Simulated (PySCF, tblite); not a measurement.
# AlH10O3PSeSi2, an adsorbate on a surface model (P on Si): infrared bands, interaction energy, NMR shifts and core binding energies

What infrared bands, interaction energy, NMR shifts and core binding energies should one expect for `[OH][Al]([OH])[O]P([SiH3])[SiH3]` with `[SeH2]`?

Computed with tblite 0.8.0 and PySCF 2.14.0; each step states its level. No surroundings beyond the atoms listed, unless a continuum is named. Atoms count from 0, parts from 1.

## Step 1: Starting point

18 atoms, charge 0, multiplicity 1; geometry: rigid parts in contact. Parts: 1 = atoms 0–14, `[OH][Al]([OH])[O]P([SiH3])[SiH3]`, charge 0; 2 = atoms 15–17, `[SeH2]`, charge 0.

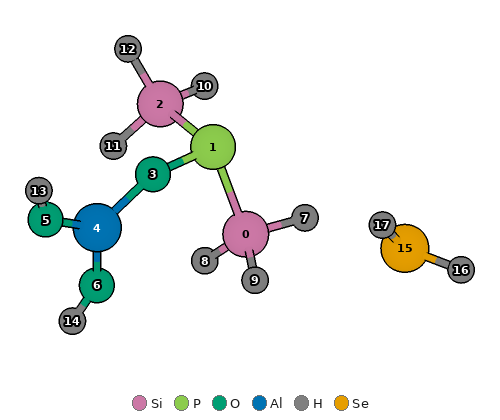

The starting geometry (silicon pink, phosphorus green, oxygen teal, aluminium blue, hydrogen grey, selenium amber), atoms numbered.

## Step 2: Bringing the parts together with GFN2-xTB

What the job is given:

```
{"job": {"kind": "dock", "xc": "GFN2-xTB", "basis": "xTB"}, "charge": 0, "multiplicity": 1, "parts": [{"atoms": "0-14", "charge": 0, "multiplicity": 1}, {"atoms": "15-17", "charge": 0, "multiplicity": 1}]}
Si     1.160276    -0.459805    -1.807362
P      1.021749    -1.307320     0.261100
Si     1.847990     0.397406     1.449606
O     -0.581388    -1.031533     0.572124
Al    -1.960444    -0.130693     0.281364
O     -3.316390    -0.450340     1.175678
O     -1.876827     1.045714    -0.881949
H      2.498172    -0.828679    -2.279608
H      0.998711     0.996079    -1.929370
H      0.127951    -1.123154    -2.617097
H      3.270213     0.526538     1.128630
H      1.150406     1.663872     1.172497
H      1.678836     0.093160     2.877550
H     -3.545345    -1.069071     1.856425
H     -2.473909     1.677826    -1.259586
Se     2.886569    -2.634451    -3.880282
H      3.007099    -3.689334    -4.849299
H      2.041083    -3.447688    -3.049130
```

Level: GFN2-xTB search for minima from random contacts, gas phase.

Started as:

```console
$ OMP_NUM_THREADS=1 python cluster_run.py task.json out
```

This one command runs all jobs of the session in turn.

What it wrote:

```text
step      E/eV     max force
  0    -754.38491    0.360
  1    -754.39077    0.354
  2    -754.42316    0.398
  3    -754.43782    0.466
  4    -754.45774    0.362
  5    -754.46494    0.216
  6    -754.46925    0.196
  7    -754.47439    0.272
  8    -754.48164    0.301
  9    -754.48754    0.256
 10    -754.49067    0.143
 11    -754.49228    0.117
 12    -754.49398    0.140
 13    -754.49641    0.176
 14    -754.49906    0.191
 15    -754.50093    0.120
 16    -754.50198    0.082
 17    -754.50297    0.088
 18    -754.50430    0.113
 19    -754.50586    0.114
 20    -754.50717    0.087
 21    -754.50799    0.059
 22    -754.50853    0.070
 23    -754.50892    0.064
 24    -754.50922    0.036
 25    -754.50947    0.042
 26    -754.50974    0.053
 27    -754.51004    0.067
 28    -754.51028    0.048
 29    -754.51041    0.027
 30    -754.51050    0.027
 31    -754.51063    0.051
 32    -754.51087    0.078
 33    -754.51121    0.085
 34    -754.51155    0.057
 35    -754.51176    0.025
 36    -754.51187    0.034
 37    -754.51199    0.040
 38    -754.51216    0.037
 39    -754.51238    0.040
 40    -754.51264    0.046
 41    -754.51292    0.044
 42    -754.51321    0.051
 43    -754.51346    0.033
 44    -754.51363    0.024
 45    -754.51374    0.025
 46    -754.51387    0.034
 47    -754.51404    0.034
 48    -754.51418    0.031
 49    -754.51427    0.019
 50    -754.51431    0.015
 51    -754.51436    0.020
 52    -754.51444    0.026
 53    -754.51454    0.030
 54    -754.51463    0.019
 55    -754.51469    0.017
 56    -754.51474    0.016
 57    -754.51480    0.029
 58    -754.51489    0.037
 59    -754.51500    0.031
 60    -754.51511    0.025
 61    -754.51521    0.025
 62    -754.51532    0.026
 63    -754.51544    0.029
 64    -754.51556    0.024
 65    -754.51568    0.028
 66    -754.51583    0.035
 67    -754.51603    0.053
 68    -754.51628    0.055
 69    -754.51651    0.035
 70    -754.51667    0.029
 71    -754.51683    0.039
 72    -754.51705    0.052
 73    -754.51736    0.052
 74    -754.51765    0.043
 75    -754.51782    0.035
 76    -754.51791    0.025
 77    -754.51801    0.037
 78    -754.51816    0.041
 79    -754.51835    0.049
 80    -754.51856    0.058
 81    -754.51879    0.062
 82    -754.51912    0.074
 83    -754.51963    0.075
 84    -754.52038    0.057
 85    -754.52089    0.055
 86    -754.52133    0.058
 87    -754.52183    0.082
 88    -754.52284    0.119
 89    -754.52446    0.138
 90    -754.52656    0.138
 91    -754.52779    0.147
 92    -754.52930    0.110
 93    -754.53048    0.115
 94    -754.53237    0.063
 95    -754.53413    0.082
 96    -754.53568    0.101
 97    -754.53683    0.108
 98    -754.53849    0.091
 99    -754.54108    0.147
100    -754.54292    0.103
101    -754.54455    0.199
102    -754.54591    0.117
103    -754.54746    0.101
104    -754.54891    0.100
105    -754.55004    0.063
106    -754.55068    0.074
107    -754.55145    0.088
108    -754.55248    0.079
109    -754.55376    0.066
110    -754.55502    0.097
111    -754.55627    0.101
112    -754.55762    0.113
113    -754.55919    0.128
114    -754.56085    0.097
115    -754.56233    0.090
116    -754.56357    0.081
117    -754.56492    0.118
118    -754.56676    0.154
119    -754.56894    0.143
120    -754.57112    0.121
121    -754.57316    0.095
122    -754.57483    0.119
123    -754.57652    0.166
124    -754.57809    0.147
125    -754.57948    0.077
126    -754.58043    0.064
127    -754.58129    0.059
128    -754.58214    0.060
129    -754.58304    0.052
130    -754.58396    0.058
131    -754.58452    0.050
132    -754.58513    0.055
133    -754.58568    0.054
134    -754.58608    0.050
135    -754.58639    0.055
136    -754.58665    0.043
137    -754.58708    0.047
138    -754.58735    0.048
139    -754.58777    0.050
140    -754.58808    0.041
141    -754.58838    0.039
142    -754.58865    0.041
143    -754.58887    0.041
144    -754.58902    0.030
145    -754.58916    0.024
146    -754.58928    0.023
147    -754.58939    0.019
148    -754.58946    0.018
149    -754.58953    0.019
150    -754.58961    0.023
151    -754.58974    0.029
152    -754.58989    0.038
153    -754.59006    0.035
154    -754.59022    0.033
155    -754.59038    0.034
156    -754.59056    0.029
157    -754.59075    0.032
158    -754.59093    0.031
159    -754.59106    0.022
160    -754.59115    0.020
161    -754.59121    0.019
162    -754.59125    0.017
163    -754.59129    0.019
164    -754.59134    0.018
165    -754.59140    0.023
166    -754.59148    0.022
167    -754.59155    0.022
168    -754.59161    0.020
169    -754.59167    0.020
170    -754.59177    0.031
171    -754.59191    0.039
172    -754.59212    0.039
173    -754.59236    0.046
174    -754.59258    0.042
175    -754.59278    0.031
176    -754.59297    0.033
177    -754.59316    0.042
178    -754.59337    0.043
179    -754.59359    0.038
180    -754.59384    0.036
181    -754.59407    0.038
182    -754.59433    0.049
183    -754.59462    0.049
184    -754.59498    0.052
185    -754.59534    0.056
186    -754.59569    0.054
187    -754.59598    0.089
188    -754.59641    0.063
189    -754.59708    0.076
190    -754.59756    0.089
191    -754.59798    0.065
192    -754.59835    0.055
193    -754.59857    0.085
194    -754.59920    0.064
195    -754.59968    0.058
196    -754.60110    0.107
197    -754.60161    0.090
198    -754.60260    0.059
199    -754.60375    0.094
200    -754.60481    0.117
201    -754.60481    0.117
202    -754.61514    0.087
203    -754.62140    0.130
204    -754.62521    0.182
205    -754.62748    0.106
206    -754.62946    0.162
207    -754.63158    0.226
208    -754.63259    0.271
209    -754.63630    0.102
210    -754.63851    0.184
211    -754.63976    0.091
212    -754.64060    0.116
213    -754.64245    0.093
214    -754.64302    0.043
215    -754.64386    0.056
216    -754.64407    0.089
217    -754.64421    0.080
218    -754.64439    0.062
219    -754.64462    0.090
220    -754.64465    0.087
221    -754.64488    0.058
222    -754.64497    0.099
223    -754.64513    0.046
224    -754.64521    0.024
225    -754.64535    0.017
226    -754.64548    0.046
227    -754.64560    0.032
228    -754.64568    0.023
229    -754.64575    0.017
230    -754.64578    0.016
231    -754.64579    0.030
232    -754.64580    0.016
233    -754.64582    0.006

distinct minima (kcal/mol above the lowest): 0.00 0.54
binding energy -5.317 kcal/mol
```

Wall time 13 s (1 thread of Arm Neoverse V1, shared host).

Step by step:

```
step  energy from step 0 (eV)  largest force (eV/Å)
   0                   0.0000                0.3595
   9                  -0.1026                0.2558
  18                  -0.1194                0.1137
  27                  -0.1251                0.0673
  36                  -0.1270                0.0341
  45                  -0.1288                0.0256
  54                  -0.1297                0.0197
  63                  -0.1305                0.0281
  72                  -0.1321                0.0527
  81                  -0.1339                0.0623
  90                  -0.1417                0.1380
  99                  -0.1562                0.1468
 108                  -0.1676                0.0794
 117                  -0.1800                0.1173
 126                  -0.1955                0.0644
 135                  -0.2015                0.0551
 144                  -0.2041                0.0301
 153                  -0.2052                0.0355
 162                  -0.2063                0.0169
 171                  -0.2070                0.0382
 180                  -0.2089                0.0361
 189                  -0.2122                0.0755
 198                  -0.2177                0.0594
 207                  -0.2467                0.2267
 216                  -0.2592                0.0886
 225                  -0.2604                0.0175
 233                  -0.2609                0.0063
```

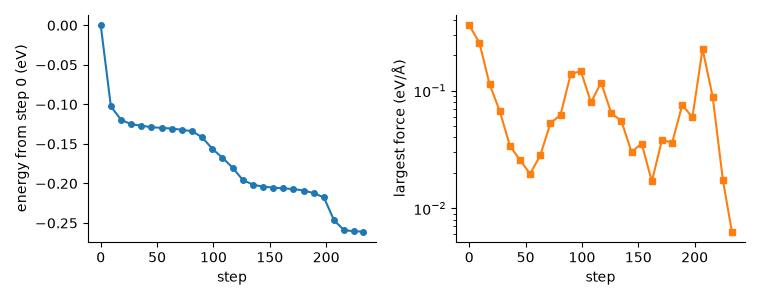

Energy and force, step by step.

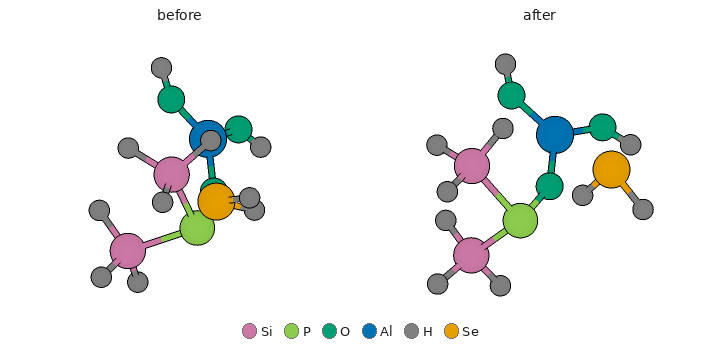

The geometry before (left) and after (right).

Close pairs (by a distance rule), those that changed most:

```
    bond  before (Å)  after (Å)  change (Å)
Se15–H17       1.438      1.445      +0.007
  Si0–P1       2.240      2.245      +0.006
  P1–Si2       2.236      2.240      +0.004
  O3–Al4       1.673      1.676      +0.004
  Si0–H8       1.470      1.467      -0.003
   P1–O3       1.656      1.654      -0.003
  Al4–O5       1.655      1.653      -0.003
  Si0–H7       1.466      1.464      -0.002
```

Contacts between the parts in the structure taken on (a selection, picked against the atoms' radii; other short pairs can be missing):

```
   atoms  distance (Å)  kind (by distance and angle)  angle (°)
H17···P1          2.43                 hydrogen bond        165
```

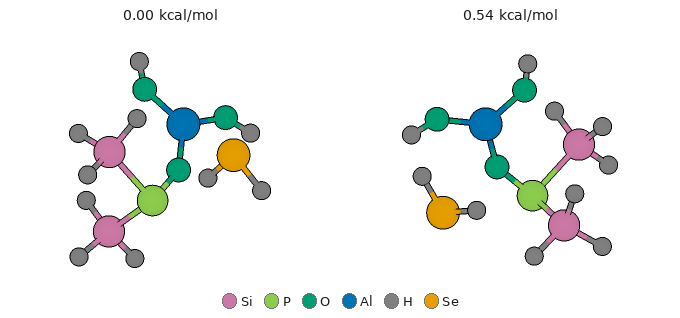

The minima found from 4 starts, with xTB energies counted from the lowest.

## Step 3: Harmonic vibrations: GFN2-xTB

What the job is given:

```
{"job": {"kind": "ir", "xc": "GFN2-xTB", "basis": "xTB"}, "charge": 0, "multiplicity": 1, "parts": [{"atoms": "0-14", "charge": 0, "multiplicity": 1}, {"atoms": "15-17", "charge": 0, "multiplicity": 1}]}
Si     1.627352     0.551415    -1.908008
P      1.549715    -1.020661    -0.306950
Si     2.015028     0.191159     1.518656
O     -0.087219    -1.120693    -0.095257
Al    -1.626865    -0.498200    -0.323726
O     -2.914961    -1.367447     0.239747
O     -1.736460     0.970425    -1.080676
H      3.041605     0.627166    -2.278773
H      1.148661     1.875496    -1.494894
H      0.813392     0.048891    -3.024260
H      3.436617     0.533663     1.442742
H      1.192395     1.408165     1.610113
H      1.742252    -0.650339     2.691745
H     -3.040643    -2.212254     0.651005
H     -2.444211     1.535400    -1.361704
Se     0.805634    -3.352861    -3.265662
H      1.278899    -4.614158    -2.761827
H      1.133495    -2.676825    -2.031742
```

Method: GFN2-xTB harmonic vibrations, gas phase.

What it wrote:

```text
mode    cm-1     km/mol
  1       5.5      0.55
  2      17.1      0.34
  3      30.6      1.45
  4      49.1      0.34
  5      57.1      3.83
  6      66.1     11.03
  7      70.2      8.99
  8      97.3      1.07
  9     109.9      1.17
 10     133.6      3.32
 11     151.1      2.50
 12     179.5     10.32
 13     197.7      1.97
 14     216.3     32.96
 15     278.7      5.86
 16     281.8     11.99
 17     292.7     21.17
 18     373.4      4.86
 19     380.9    236.63
 20     411.7    136.50
 21     428.2     95.35
 22     446.9     71.30
 23     452.7     16.87
 24     460.5     44.81
 25     499.8     15.22
 26     522.9     67.40
 27     531.3     72.45
 28     537.9     42.96
 29     723.0    444.24
 30     734.5    308.42
 31     746.0    200.42
 32     754.5    497.42
 33     775.6    129.89
 34     781.4     64.92
 35     794.4    111.12
 36     927.4    118.98
 37     941.7    480.07
 38     977.7     46.40
 39    1968.2     11.54
 40    2094.8    324.06
 41    2177.5    157.61
 42    2192.4    153.41
 43    2207.4    148.94
 44    2219.1    295.63
 45    2248.0     28.83
 46    2260.0    504.66
 47    3742.7     48.70
 48    3749.4     56.46
```

It took 2 s on 1 thread of Arm Neoverse V1, shared host; peak memory 0.18 GiB.

The strongest bands and the atoms that carry them:

```
cm⁻¹  km/mol                                 atoms
 723   444.2  H10 27 %, H11 23 %, H7 12 %, H8 11 %
 734   308.4                      H7 42 %, H9 36 %
 754   497.4   H7 29 %, H8 17 %, H10 14 %, H9 14 %
 942   480.1                     O3 61 %, Al4 23 %
2095   324.1                              H16 98 %
2260   504.7                     H7 66 %, H10 29 %
```

Strongest bands of the parts alone (cm⁻¹, km/mol): part 1: 724 (535), 940 (492), 2255 (429); part 2: 988 (66), 2093 (327), 2120 (393). Tight-binding stretches of bonds to Ge, As and heavier atoms can be hundreds of cm⁻¹ off.

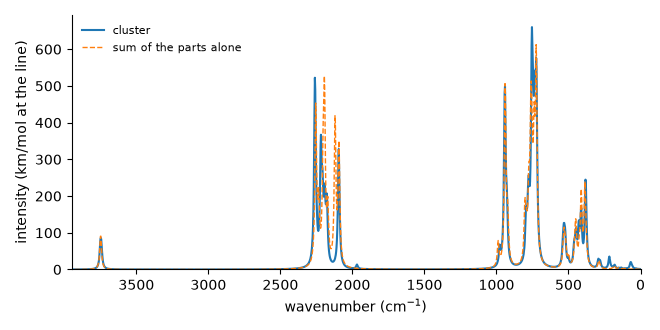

Infrared spectrum, unscaled, lines 14 cm⁻¹ wide, with the parts alone dashed.

On forming the cluster at 298.15 K and 1 atm (harmonic, kcal/mol): zero-point energy +0.82, all enthalpy terms beyond the electronic energy +1.16, −TΔS +8.59.

(Continued in part 2 of 4.)
